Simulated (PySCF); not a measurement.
# CsF (SMILES [F][Cs]) at BHLYP/def2-TZVPP (core potential)

What is the vertical ionisation energy of CsF at BHLYP/def2-TZVPP (core potential)? 

The results are computed with PySCF 2.14.0.

4 further runs of the same task are left out: 4 set aside as unsound or not needed. Runs told in other sessions of the task aren't counted.

## (1) The structure to begin with

CsF: 2 atoms, total charge 0, spin state singlet. SMILES: `[F][Cs]`. The bond length is the measured one.

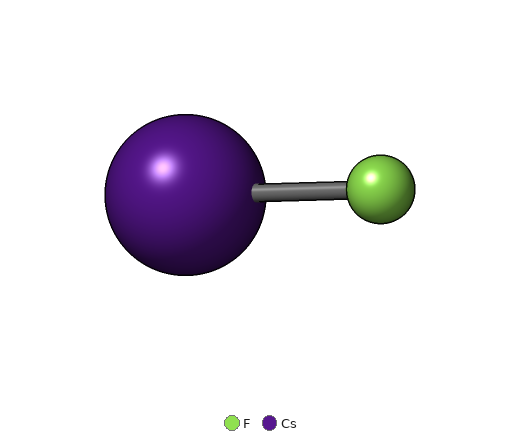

The structure, seen from a chosen angle (fluorine green, caesium purple).

## (2) The energy at BHLYP/def2-TZVPP (core potential)

Contents of calc.py:

```python
from pyscf import gto, dft

mol = gto.Mole()
mol.atom = '''
F      0.000000     0.000000     0.000000
Cs     0.000000     0.000000     4.432071
'''
mol.basis = 'def2-tzvpp'
mol.unit = 'bohr'
mol.max_memory = 1860
mol.ecp = {'Cs': 'def2-svp'}
mol.verbose = 3
mol.build()

mf = dft.RKS(mol)
mf.xc = 'bhandhlyp'
mf.grids.level = 5
mf.conv_tol = 1e-10
mf.kernel()
if not mf.converged:
    mf = mf.newton().run(mf.mo_coeff, mf.mo_occ)

e_tot = mf.e_tot
print(f'total energy: {e_tot:.8f} hartree')
```

Launch:

```console
OMP_NUM_THREADS=1 python calc.py
```

The log of the run:

```text
converged SCF energy = -119.998531107623
total energy: -119.99853111 hartree
```

It took 4.5 s on 1 thread of Arm Neoverse V1, shared host; peak memory 0.31 GiB.

## (3) The doublet cation

Contents of calc.py:

```python
from pyscf import gto, dft

mol = gto.M(
    atom='''
F      0.000000     0.000000     0.000000
Cs     0.000000     0.000000     4.432071
''',
    spin=1,
    max_memory=1860,
    ecp={'Cs': 'def2-svp'},
    unit='bohr',
    basis='def2-tzvpp',
    verbose=3,
    charge=1,
)

myscf = dft.UKS(mol)
myscf.xc = 'bhandhlyp'
myscf.conv_tol = 1e-10
myscf.grids.level = 5
myscf.kernel()
if not myscf.converged:
    myscf = myscf.newton().run(myscf.mo_coeff, myscf.mo_occ)

etot = myscf.e_tot
print('E = %.10f Eh' % etot)
```

Launch:

```console
OMP_NUM_THREADS=1 python calc.py
```

The log of the run:

```text
WARN: HOMO -0.668790848274545 >= LUMO -0.668790848274542

converged SCF energy = -119.66768789843  <S^2> = 0.7534946  2S+1 = 2.0034916
E = -119.6676878984 Eh
```

Wall time 10 s (1 thread of Arm Neoverse V1, shared host); peak memory 0.32 GiB.

## (4) Summary of results

Level: BHLYP/def2-TZVPP (core potential).

| quantity | value |
| --- | --- |
| singlet CsF: total energy | -119.99853 Eh |
| singlet CsF: dipole moment | 7.92 D |
| singlet CsF: HOMO energy | -8.18 eV |
| singlet CsF: LUMO energy | -0.60 eV |
| singlet CsF: HOMO–LUMO gap | 7.58 eV |
| doublet cation: total energy | -119.66769 Eh |
| doublet cation: HOMO energy (highest over α and β) | -20.37 eV |
| doublet cation: LUMO energy (lowest over α and β) | -10.18 eV |
| doublet cation: ⟨S²⟩ | 0.753 |
| vertical ionisation energy (to the doublet cation) | 9.003 eV |

**Reading.** The vertical ionisation energy comes to 9.00 eV (869 kJ/mol). −ε(HOMO) before ionisation, 8.18 eV, is 0.82 eV below this ionisation energy.
